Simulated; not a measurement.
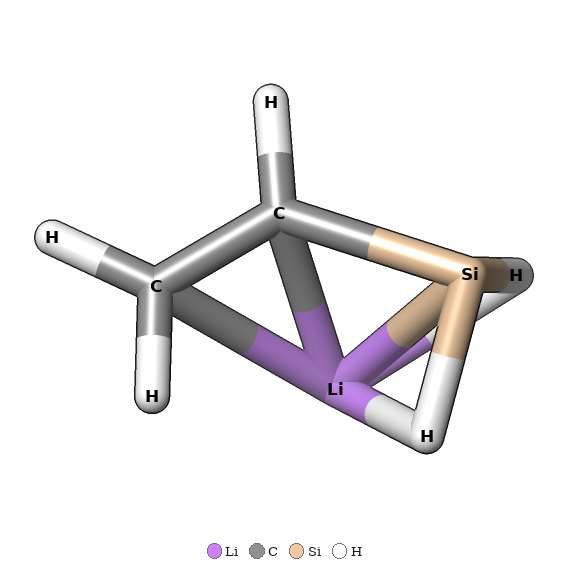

Source: calculation with the program.

A stick model of a molecule.

**What is the molecular formula?**

C2H5LiSi, 9 atoms: 2 carbon, 5 hydrogen, 1 lithium and 1 silicon.

**How many sets of symmetry-equivalent atoms are there?**

9: 1 Li, 1 C, 1 C, 1 Si, 1 H, 1 H, 1 H, 1 H, 1 H.

**Which point group does it belong to?**

C1.

Run time: the PBE0-D4/def2-TZVP run behind this (9 atoms in its input) took 23 s of wall time on 2 threads of Arm Neoverse V1. The host was shared, so the time is rough. The program was a development build.
